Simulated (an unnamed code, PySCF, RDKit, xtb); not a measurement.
**VH2ClO3: ranking a sample of isomers**

A sample of isomers of VH2ClO3 is drawn. Aim: find which of them has the lowest free energy at 298.15 K, then its properties. The sample is small against all isomers, and the most stable one of this formula need not be in it. One structure proposed beforehand is put among the starts (marked given), to see whether the search confirms or beats it.

Plan: many cheap relaxations first (GFN2-xTB), then density-functional screening, relaxation at PBE0-D4/def2-SVP, vibrations and a final energy. The numbers are computed, not measured.

1 further run of the same task is left out (set aside as unsound or not needed).

## (1) Possible bonding patterns

Isomers were drawn by moving bonds and hydrogen atoms under normal valences; this is a sample, not all of them. O–O, O–halogen and N–halogen bonds and N–N–N chains are not drawn. That gives 1 candidate.

```
label                   SMILES     spin
 c316  [O]=[V]([OH])([OH])[Cl]  singlet
```

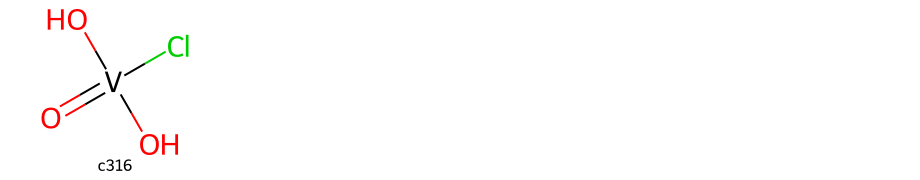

Structural formulas of the candidates.

Candidates are built by distance geometry, with a force field where one applies, in up to four conformers (letters a to d). 6 more come from a given structure, shaken or with two atoms exchanged.

## (2) Cheap relaxation of all starts

All 8 starts are relaxed the same way. One of them, c519 (given structure with two atoms exchanged), in full:

start.xyz

```xyz
7
c519
Cl    -1.370800    -1.402700     0.274800
O     -1.526200     1.994000     0.268000
O      0.937100    -0.074700     1.630800
O      0.727200    -0.054300    -1.555200
V     -0.319800     0.002600     0.157700
H      1.588700    -0.792300     1.395100
H      0.025000     0.259400    -2.216900
```

Started as:

```sh
$ xtb start.xyz --gfn 2 --opt --uhf 2
```

The program printed, cut to the lines that bear on the results:

```text
* xtb version 6.7.1
[...]
          :  # basis functions                  34          :
[...]
          :  # electrons                        32          :
[...]
          :  Hamiltonian                  GFN2-xTB          :
[...]
          :  net charge                          0          :
          :  unpaired electrons                  2          :
[...]
   *** convergence criteria satisfied after 54 iterations ***
[...]
   *** GEOMETRY OPTIMIZATION CONVERGED AFTER 40 ITERATIONS ***
[...]
   *** convergence criteria satisfied after 3 iterations ***
[...]
         ::                     SUMMARY                     ::
         :::::::::::::::::::::::::::::::::::::::::::::::::::::
         :: total energy             -19.689641400380 Eh    ::
         :: gradient norm              0.000542717583 Eh/a0 ::
         :: HOMO-LUMO gap              2.099152488783 eV    ::
         ::.................................................::
         :: SCC energy               -19.776717213157 Eh    ::
         :: -> isotropic ES            0.076295820714 Eh    ::
         :: -> anisotropic ES         -0.001121694068 Eh    ::
         :: -> anisotropic XC         -0.007737974267 Eh    ::
         :: -> dispersion             -0.004178539517 Eh    ::
         :: repulsion energy           0.087075812776 Eh    ::
         :: add. restraining           0.000000000000 Eh    ::
         :: total charge               0.000000000646 e     ::
         :::::::::::::::::::::::::::::::::::::::::::::::::::::
[...]
        17        1.0000           -0.3718323             -10.1181 (HOMO)
        18                         -0.2946898              -8.0189 (LUMO)
[...]
          | TOTAL ENERGY              -19.689641400380 Eh   |
          | GRADIENT NORM               0.000542717583 Eh/α |
          | HOMO-LUMO GAP               2.099152488783 eV   |
           -------------------------------------------------
[...]
```

## (3) What the search left

7 of the 8 relaxations converged; 3 ended on a minimum already found. 4 distinct structures remain:

```
label    start              SMILES after     spin  energy (kcal/mol)
c316b    drawn   [O]=[V]([OH])([OH])[Cl]  singlet                0.0
 c653  altered  [O][V]([O])([OH])[ClH] ‡  singlet               42.1
 c960  altered  [O][V]([OH])([OH])[Cl] ‡  triplet               64.6
 c519  altered  [O][V]([OH])([OH])[Cl] ‡  triplet               65.3
```

‡ marks the bonded skeleton alone, with all bonds drawn single: no Lewis structure was assigned that passes a check against the bond lengths.

GFN2-xTB has no spin polarisation, so it can't rank spin states and is rough for open shells.

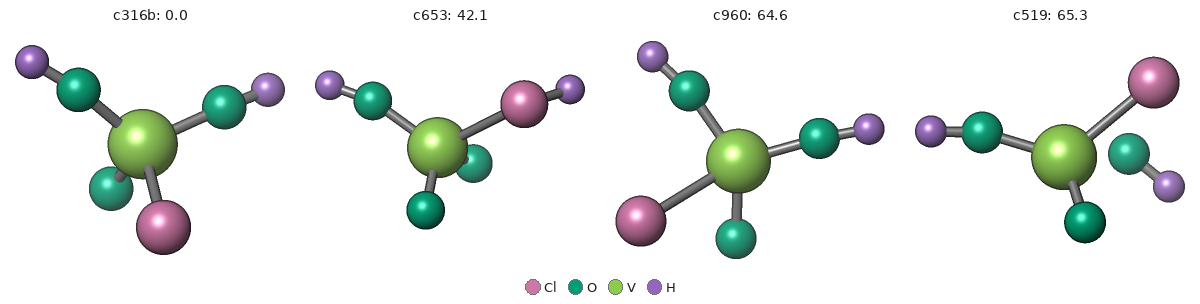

The 4 lowest minima that did not fall apart, with their GFN2-xTB energies in kcal/mol.

## (4) Single points on the low minima

A choice of the minima (the low ones first, few conformers of a pattern, up to a cap) and the lowest that fell apart get a single point at r2SCAN-D4/def2-SVP on the tight-binding geometry, and one at HF/STO-3G for comparison. The lowest singlets are also tried as triplets at the same geometry (label ending in t). The first, c316b:

input.yaml

```yaml
basis:
  gaussian: {orbitals: def2-SVP}
crystal:
  periodic: [false, false, false]
  atoms:
    - {symbol: Cl, position_ang: [-1.076073, -1.468726, 2.344914]}
    - {symbol: O, position_ang: [-1.368955, -1.983872, -0.392244]}
    - {symbol: O, position_ang: [-2.758009, 0.021311, 0.464104]}
    - {symbol: O, position_ang: [-0.013917, 0.150805, 0.144846]}
    - {symbol: V, position_ang: [-1.329691, -0.726462, 0.458002]}
    - {symbol: H, position_ang: [-3.656606, 0.266355, 0.235031]}
    - {symbol: H, position_ang: [0.781219, 0.479733, -0.279212]}
hamiltonian: {xc: r2scan, dispersion: d4}
scf: {lower_state_search: "off"}
output: {orbitals: {seedname: orbitals}}
```

Started as:

```sh
$ dft run input.yaml --threads 2 --pin off --max-ram 5220MiB --events-out events.jsonl --progress --plain --runs-dir runs
```

The program printed, cut to the lines that bear on the results:

```text
Warning: RAYON_NUM_THREADS=2 ignored (pool sized by the plan → 2); use --threads N
Functional definition: r2SCAN
  name "r2SCAN"
[...]
1122 factors; their error is unknown
[...]
mean field -44372.08287565 eV, -1630.6439692022 hartree, gradient 5.7e-7 eV, S^2 0.000000; 0 other end points of the search recorded, 0 dependent functions left out
reference -44372.08291232 eV, -1630.6439705498 hartree; 33, 33 occupied and 68, 68 virtual orbitals, 1122 factors
Total energy: -44372.12399985 eV, -1630.6454804884 hartree
Checks for a lower state left out: stability, starts, cluster_reference, orbital_swaps, neighbouring_geometries, increment
```

It took 3.3 s on 2 threads of Arm Neoverse V1, shared host.

Relative energies in kcal/mol, each column from its lowest structure that stays in one piece:

```
label                    SMILES     spin  GFN2-xTB  HF/STO-3G  r2SCAN-D4/def2-SVP
c316b   [O]=[V]([OH])([OH])[Cl]  singlet       0.0        0.0                 0.0
 c653  [O][V]([O])([OH])[ClH] ‡  singlet      42.1      112.2                44.8
 c519  [O][V]([OH])([OH])[Cl] ‡  triplet      65.3       65.2                55.3
 c960  [O][V]([OH])([OH])[Cl] ‡  triplet      64.6       79.6                81.9
c653t  [O][V]([O])([OH])[ClH] ‡  triplet         –          –               132.1
```

‡ marks the bonded skeleton alone, with all bonds drawn single: no Lewis structure was assigned that passes a check against the bond lengths.

## (5) Refinement at PBE0-D4/def2-SVP

3 candidates are relaxed at PBE0-D4/def2-SVP (chosen among the lowest in one piece, with other spins of them). The first, c316b:

input.yaml

```yaml
basis:
  gaussian:
    orbitals: def2-SVP
crystal:
  periodic: [false, false, false]
  atoms:
    - symbol: Cl
      position_ang: [-1.076073, -1.468726, 2.344914]
    - symbol: O
      position_ang: [-1.368955, -1.983872, -0.392244]
    - symbol: O
      position_ang: [-2.758009, 0.021311, 0.464104]
    - symbol: O
      position_ang: [-0.013917, 0.150805, 0.144846]
    - symbol: V
      position_ang: [-1.329691, -0.726462, 0.458002]
    - symbol: H
      position_ang: [-3.656606, 0.266355, 0.235031]
    - symbol: H
      position_ang: [0.781219, 0.479733, -0.279212]
hamiltonian:
  xc: {name: PBE0}
  dispersion: d4
scf:
  lower_state_search: "off"
relax:
  f_tol: 0.003
```

Started as:

```sh
$ dft run input.yaml --threads 2 --pin off --max-ram 5220MiB --events-out events.jsonl --progress --plain --runs-dir runs
```

The program printed, cut to the lines that bear on the results:

```text
Warning: RAYON_NUM_THREADS=2 ignored (pool sized by the plan → 2); use --threads N
[...]
Functional definition: PBE0
  name "PBE0"
[...]
1089 factors; integrals over basis functions are off by at most 2.1e-4 eV
[...]
mean field -44359.14346906 eV, -1630.1684547808 hartree, gradient 4.8e-6 eV, S^2 0.000000; 0 other end points of the search recorded, 0 dependent functions left out
[...]
Atom 3 at     0.025459     0.377166     0.242722 Å, force     0.000008    -0.000596     0.000634 eV/Å
Atom 4 at    -1.317864    -0.666087     0.585348 Å, force    -0.000119     0.001177    -0.000210 eV/Å
Atom 5 at    -3.558016    -0.009349     0.033186 Å, force     0.000274     0.000166    -0.000560 eV/Å
Atom 6 at     0.665209     0.192075    -0.456565 Å, force    -0.000397     0.000059    -0.000471 eV/Å
Dipole moment:    -0.066786     0.159827    -0.510323 e Å
Checks for a lower state left out: stability, starts, cluster_reference, orbital_swaps, neighbouring_geometries, increment
```

Wall time 28 s (2 threads of Arm Neoverse V1, shared host).

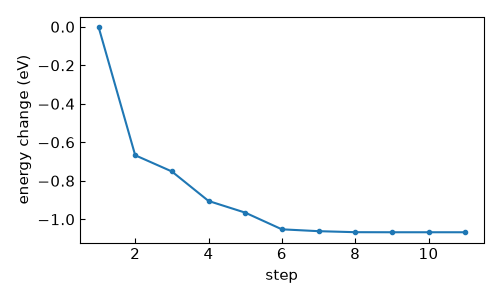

Energy along the run, all evaluated steps.

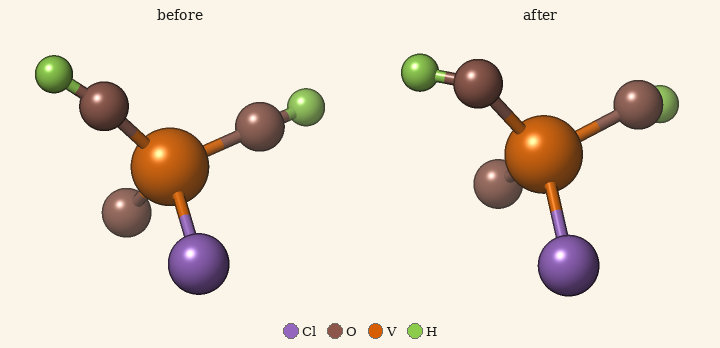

Before and after, at one scale.

After the run. Bond lengths: Cl1–V5 2.166 Å, O2–V5 1.539 Å, O3–V5 1.735 Å, O4–V5 1.735 Å, O3–H6 0.966 Å, O4–H7 0.966 Å. Angles: Cl1–V5–O2 108.1°, Cl1–V5–O3 110.5°, Cl1–V5–O4 110.5°, O2–V5–O3 108.9°, O2–V5–O4 108.9°, O3–V5–O4 110.0°, V5–O3–H6 122.7°, V5–O4–H7 122.7°.

## (6) Ranking at PBE0-D4/def2-SVP

```
label     spin  r2SCAN-D4/def2-SVP (kcal/mol)  PBE0-D4/def2-SVP, relaxed (kcal/mol)  time
c316b  singlet                            0.0                                   0.0  28 s
 c653  singlet                           44.8                                  46.3  63 s
 c519  triplet                           55.3                                  55.7  81 s
```

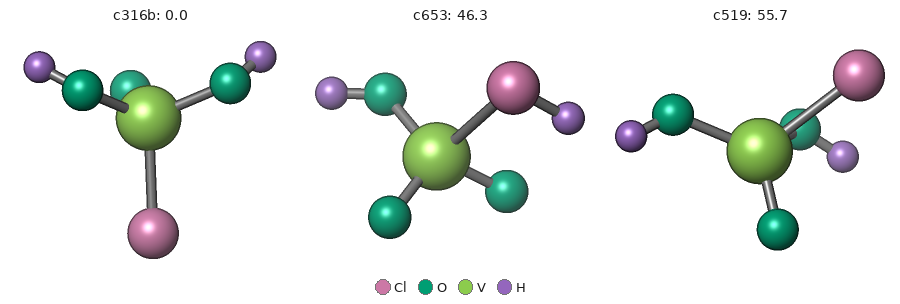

The relaxed structures, with energies at PBE0-D4/def2-SVP in kcal/mol.

## (7) Harmonic analysis of the finalists

The lowest few in one piece go on as finalists. Harmonic vibrations at PBE0-D4/def2-SVP test each finalist and give the zero-point energy and the thermal terms. The first, c316b:

input.yaml

```yaml
crystal:
  periodic: [false, false, false]
  atoms:
    - symbol: Cl
      position_ang: [-1.049295, -1.641939, 2.500614]
    - symbol: O
      position_ang: [-1.391758, -1.755404, -0.499706]
    - symbol: O
      position_ang: [-2.795768, 0.242683, 0.569842]
    - symbol: O
      position_ang: [0.025459, 0.377166, 0.242722]
    - symbol: V
      position_ang: [-1.317864, -0.666087, 0.585348]
    - symbol: H
      position_ang: [-3.558016, -0.009349, 0.033186]
    - symbol: H
      position_ang: [0.665209, 0.192075, -0.456565]
basis:
  gaussian: {orbitals: def2-SVP}
scf: {lower_state_search: off}
phonons: {}
hamiltonian: {xc: {name: PBE0}, dispersion: d4}
```

Started as:

```sh
$ dft run input.yaml --threads 2 --pin off --max-ram 5220MiB --events-out events.jsonl --progress --plain --runs-dir runs
```

The program printed, cut to the lines that bear on the results:

```text
Warning: RAYON_NUM_THREADS=2 ignored (pool sized by the plan → 2); use --threads N
[... 2 set-up lines as earlier in the session ...]
[...]
1085 factors; integrals over basis functions are off by at most 3.4e-4 eV
[...]
mean field -44360.22065792 eV, -1630.2080407410 hartree, gradient 5.2e-6 eV, S^2 0.000000; 0 other end points of the search recorded, 0 dependent functions left out
[...]
Atom 5 at    -3.558016    -0.009349     0.033186 Å, force     0.000261     0.000159    -0.000572 eV/Å
Atom 6 at     0.665209     0.192075    -0.456565 Å, force    -0.000409     0.000057    -0.000464 eV/Å
Dipole moment:    -0.066785     0.159827    -0.510323 e Å
Vibrations: 172.73 203.42 244.61 268.65 292.52 395.89 399.58 490.73 641.26 666.54 799.11 856.29 1185.69 3886.92 3892.55 cm⁻¹, zero-point energy 0.892468 eV
Checks for a lower state left out: stability, starts, cluster_reference, orbital_swaps, neighbouring_geometries, increment
```

Run time: 92 s. Hardware: 2 threads of Arm Neoverse V1, shared host.

## (8) Thermal terms of the finalists

At 298.15 K and 1 atm, ideal gas, rigid rotor and harmonic oscillator:

```
label                    SMILES     spin  point group  lowest mode (cm⁻¹)  zero-point (kcal/mol)  G − E (kcal/mol)
c316b   [O]=[V]([OH])([OH])[Cl]  singlet           Cs                 173                   20.6               1.2
 c653  [O][V]([O])([OH])[ClH] ‡  singlet           C1                  95                   18.3              -2.4
 c519   [O]=[V]([OH])([OH])[Cl]  triplet           C1                 112                   19.5              -1.5
```

Chiral structures get −RT ln 2 for their mirror image.

‡ marks the bonded skeleton alone, with all bonds drawn single: no Lewis structure was assigned that passes a check against the bond lengths.

## (9) Energies at the top level

Each finalist gets a single point at CCSD(T)/def2-SVP.

c316b, CCSD(T)/def2-SVP:

input.yaml

```yaml
crystal:
  periodic: [false, false, false]
  atoms:
    - {symbol: Cl, position_ang: [-1.049295, -1.641939, 2.500614]}
    - {symbol: O, position_ang: [-1.391758, -1.755404, -0.499706]}
    - {symbol: O, position_ang: [-2.795768, 0.242683, 0.569842]}
    - {symbol: O, position_ang: [0.025459, 0.377166, 0.242722]}
    - {symbol: V, position_ang: [-1.317864, -0.666087, 0.585348]}
    - {symbol: H, position_ang: [-3.558016, -0.009349, 0.033186]}
    - {symbol: H, position_ang: [0.665209, 0.192075, -0.456565]}
basis:
  gaussian:
    orbitals: def2-SVP
correlation:
  method: ccsd_t
  frozen_orbitals: {O: 1, V: 5, H: 0, Cl: 5}
```

Started as:

```sh
$ dft run input.yaml --threads 2 --pin off --max-ram 5220MiB --events-out events.jsonl --progress --plain --runs-dir runs
```

The program printed, cut to the lines that bear on the results:

```text
Warning: RAYON_NUM_THREADS=2 ignored (pool sized by the plan → 2); use --threads N
Functional definition: HF
  name "HF"
[...]
1002 factors; integrals over basis functions are off by at most 1.1e-3 eV
[...]
mean field -44291.85241980 eV, -1627.6955543319 hartree, gradient 2.2e-6 eV, S^2 0.000000; 1 other end points of the search recorded, 0 dependent functions left out; unrestricted orbitals would lower it
13 core orbitals not correlated: weight in the atoms' cores, before any rotation towards them, 1.000 or more for the frozen orbitals, at most 0.000 for the correlated occupied ones
reference -44291.85241980 eV, -1627.6955543319 hartree; 20, 20 occupied and 68, 68 virtual orbitals, 1002 factors
second order -33.03145132 eV of doubles, -0.00000000 eV of singles
cycle   1  -27.04404139 eV  change     6.0e0 eV  update   4.6e-1
[...]
cycle  14  -30.75661212 eV  change   -1.2e-5 eV  update   1.3e-5
perturbative correction -2.01391242 eV, -0.0740099162 hartree
Total energy: -44324.62294434 eV, -1628.8998488961 hartree
```

Wall time 15 s (2 threads of Arm Neoverse V1, shared host).

## (10) c316b at MP2/def2-TZVPP

input.yaml: that of step 9 with these lines changed.

```diff
@@ -1 +1,3 @@
+basis:
+  gaussian: {orbitals: def2-TZVPP}
 crystal:
@@ -10,7 +12,3 @@
     - {symbol: H, position_ang: [0.665209, 0.192075, -0.456565]}
-basis:
-  gaussian:
-    orbitals: def2-SVP
-correlation:
-  method: ccsd_t
-  frozen_orbitals: {O: 1, V: 5, H: 0, Cl: 5}
+magnetization: {spin_polarized: false, initial_magnetization: 0}
+correlation: {method: mp2, frozen_orbitals: {O: 1, V: 5, H: 0, Cl: 5}}
```

Started as:

```sh
$ dft run input.yaml --threads 2 --pin off --max-ram 5220MiB --events-out events.jsonl --progress --plain --runs-dir runs
```

The program printed, cut to the lines that bear on the results:

```text
Warning: RAYON_NUM_THREADS=2 ignored (pool sized by the plan → 2); use --threads N
[... 2 set-up lines as earlier in the session ...]
[...]
1480 factors; integrals over basis functions are off by at most 9.0e-4 eV
[...]
mean field -44308.11534487 eV, -1628.2932058048 hartree, gradient 2.4e-6 eV, S^2 0.000000; 0 other end points of the search recorded, 0 dependent functions left out
13 core orbitals not correlated: weight in the atoms' cores, before any rotation towards them, 1.000 or more for the frozen orbitals, at most 0.000 for the correlated occupied ones
reference -44308.11534487 eV, -1628.2932058048 hartree; 20, 20 occupied and 194, 194 virtual orbitals, 1480 factors
second order -42.83140468 eV of doubles, -0.00000000 eV of singles
Total energy: -44350.94674956 eV, -1629.8672308947 hartree
```

It took 7.5 s on 2 threads of Arm Neoverse V1, shared host; peak memory 0.57 GiB.

## (11) c653 at CCSD(T)/def2-SVP

input.yaml

```yaml
crystal:
  periodic: [false, false, false]
  atoms:
    - {symbol: Cl, position_ang: [1.547780, 0.092180, 1.530869]}
    - {symbol: O, position_ang: [-1.041002, -1.189082, 0.532779]}
    - {symbol: O, position_ang: [-1.259120, 1.373020, 0.180999]}
    - {symbol: O, position_ang: [0.174788, -0.089554, -1.764920]}
    - {symbol: V, position_ang: [-0.383541, 0.102298, -0.094556]}
    - {symbol: H, position_ang: [0.954071, -0.970619, 1.984929]}
    - {symbol: H, position_ang: [0.068225, 0.613756, -2.415800]}
basis:
  gaussian:
    orbitals: def2-SVP
correlation:
  method: ccsd_t
  frozen_orbitals: {O: 1, V: 5, H: 0, Cl: 5}
```

Started as:

```sh
$ dft run input.yaml --threads 2 --pin off --max-ram 5220MiB --events-out events.jsonl --progress --plain --runs-dir runs
```

The program printed, cut to the lines that bear on the results:

```text
Warning: RAYON_NUM_THREADS=2 ignored (pool sized by the plan → 2); use --threads N
[... 2 set-up lines as earlier in the session ...]
[...]
1005 factors; integrals over basis functions are off by at most 1.3e-3 eV
[...]
mean field -44289.63903966 eV, -1627.6142141119 hartree, gradient 1.7e-6 eV, S^2 0.000000; 0 other end points of the search recorded, 0 dependent functions left out; unrestricted orbitals would lower it
13 core orbitals not correlated: weight in the atoms' cores, before any rotation towards them, 1.000 or more for the frozen orbitals, at most 0.000 for the correlated occupied ones
reference -44289.63903966 eV, -1627.6142141119 hartree; 20, 20 occupied and 68, 68 virtual orbitals, 1005 factors
second order -33.94916736 eV of doubles, -0.00000000 eV of singles
cycle   1  -27.12926787 eV  change     6.8e0 eV  update   4.8e-1
[...]
cycle  16  -31.28023248 eV  change    6.3e-6 eV  update   9.9e-6
perturbative correction -2.12113056 eV, -0.0779501102 hartree
Total energy: -44323.04040270 eV, -1628.8416915632 hartree
```

Run time: 17 s. Hardware: 2 threads of Arm Neoverse V1, shared host.

The reference is strongly spin-contaminated for c519 (⟨S²⟩ 2.62), so the correlated energies there are unreliable.

For c316b, c653 the log finds that unrestricted Hartree-Fock orbitals lie lower, a sign to watch the closed-shell reference there.

## (12) The ranking

Energies in kcal/mol from c316b; G adds the thermal terms to the CCSD(T)/def2-SVP energy. The columns left of the relaxed level are at the tight-binding geometries.

```
label                    SMILES     spin  HF/STO-3G  r2SCAN-D4/def2-SVP  PBE0-D4/def2-SVP  HF/def2-SVP  MP2/def2-SVP  CCSD(T)/def2-SVP     G  share at equilibrium     T1
c316b   [O]=[V]([OH])([OH])[Cl]  singlet        0.0                 0.0               0.0          0.0           0.0               0.0   0.0               100.0 %  0.028
 c653  [O][V]([O])([OH])[ClH] ‡  singlet      112.2                44.8              46.3         51.0          29.9              36.5  32.9               < 0.1 %  0.029
 c519   [O]=[V]([OH])([OH])[Cl]  triplet       65.2                55.3              55.7         -3.7         156.8              64.2  61.5               < 0.1 %  0.074
```

‡ marks the bonded skeleton alone, with all bonds drawn single: no Lewis structure was assigned that passes a check against the bond lengths.

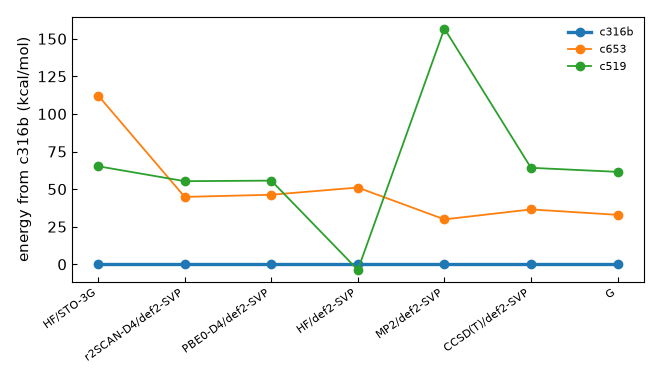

The finalists at each level, measured from c316b.

Lowest found: c316b, `[O]=[V]([OH])([OH])[Cl]`, a singlet of point group Cs. Bond lengths: Cl1–V5 2.166 Å, O2–V5 1.539 Å, O3–V5 1.735 Å, O4–V5 1.735 Å, O3–H6 0.966 Å, O4–H7 0.966 Å. Angles: Cl1–V5–O2 108.1°, Cl1–V5–O3 110.5°, Cl1–V5–O4 110.5°, O2–V5–O3 108.9°, O2–V5–O4 108.9°, O3–V5–O4 110.0°, V5–O3–H6 122.7°, V5–O4–H7 122.7°.

```xyz
7

Cl   -1.0493   -1.6419    2.5006
O    -1.3918   -1.7554   -0.4997
O    -2.7958    0.2427    0.5698
O     0.0255    0.3772    0.2427
V    -1.3179   -0.6661    0.5853
H    -3.5580   -0.0093    0.0332
H     0.6652    0.1921   -0.4566
```

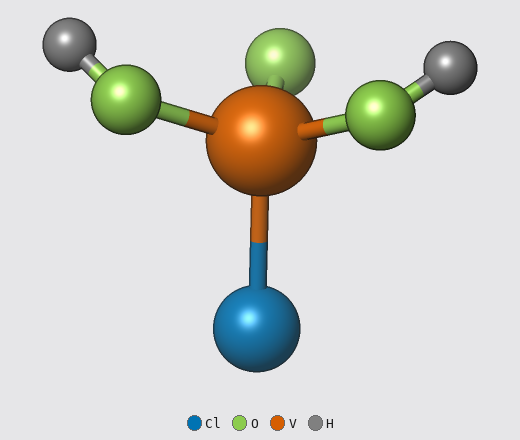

The lowest structure found, seen from a chosen angle (chlorine blue, oxygen green, vanadium orange, hydrogen grey).

(Continued in part 2 of 2.)
